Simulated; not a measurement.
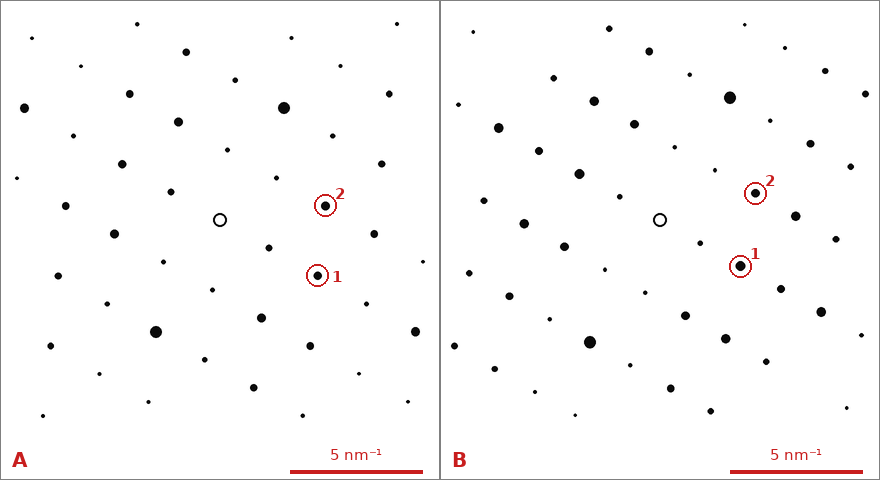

Kinematic electron diffraction patterns (200 kV, B = 0.5 Å², same scale) along [010] of the run's own cell, for the start and the end of one relaxation of YbZn2Ru2 with DFT, PAW plane waves, lda. k mesh 5×5×5. The start is a generated model structure, and the relaxation ends in the nearest stationary point of its symmetry, not necessarily the ground state. Spot 1 is 0 0 -2 and spot 2 is -1 0 -2 in both.

Start structure:

```
Ru Yb Zn
1.0
     0.00000    4.08944    0.00000
     4.08944    0.00000    0.00000
     2.04472    2.04472   -4.68134
Ru Yb Zn
2 1 2
Cartesian
  2.0447 4.0894 -2.3407
  4.0894 2.0447 -2.3407
  0.0000 0.0000 0.0000
  2.0447 2.0447 -1.1703
  4.0894 4.0894 -3.5110
```

Q: Which pattern belongs to the start structure, and which to the relaxed one?

A: A is the start: its cell gives d(1) = 2.341 Å, d(2) = 2.481 Å and an angle of 37.3°. B is the relaxed structure, with d(1) = 2.840 Å (+21.3 %), d(2) = 2.661 Å (+7.3 %) and 45.3°.

Q: Name reflections whose intensity changes strongly on relaxation.

A: 0 0 3 goes from 1.6 to 15 % of the strongest spot; 1 0 3 goes from 16 to 33 % of the strongest spot; 0 0 2 goes from 23 to 43 % of the strongest spot.

Q: What did the relaxation do to the structure and the energy?

A: The volume changed by +1.5 % to 15.90 Å³ an atom; with the mean shift removed, the atoms moved by up to 0.24 Å relative to the cell; the space group stayed I4/mmm (No. 139); the free energy fell by 170 meV an atom. Relaxed cell: a = 3.741 Å, b = 3.741 Å, c = 6.265 Å, α = 72.63°, β = 72.63°, γ = 90.00°.

The run behind this (5 atoms in its input) took 14 min (wall time) on 2 threads of Arm Neoverse V2, with a peak memory of 0.74 GiB. Launch command: `dft run input.yaml --threads 2 --pin off --max-ram 2560MiB --backend cpu --events-out ev --progress --plain --runs-dir out`. The host was shared, so the time is rough. The program was a development build.
